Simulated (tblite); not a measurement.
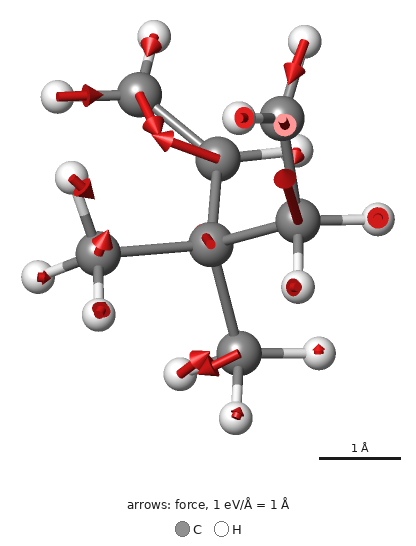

Starting geometry of C₇H₁₃ (multiplicity 2) with the computed forces as red arrows. Style: ball-and-stick. Shown from a free direction.

Theory: GFN2-xTB geometry optimisation, gas phase in tblite. 

**Is this structure relaxed? If not, where do the atoms go?**

It isn't relaxed: the largest force vector, on a C atom, is 1.31 eV/Å. The final displacements have little in common with the starting forces (cosine between the two patterns 0.26). Over 70 geometry steps the energy falls by 0.128 eV. An H atom moves most after the best rigid fit: 0.28 Å. Largest moves by element: H 0.28 Å, C 0.09 Å. Some distances before and after: C–C 1.539 → 1.502 Å, C–C 1.501 → 1.466 Å, C–H 1.109 → 1.088 Å, C–H 1.095 → 1.076 Å. Bond angles that change, for instance: C–C–H 110.7° → 106.3°, C–C–H 107.1° → 110.5°.

The GFN2-xTB geometry optimisation behind this (20 atoms in its input) took 0.42 s of wall time on one thread of Arm Neoverse V1, with a peak memory of 0.18 GiB. The host was shared, so the time is rough.
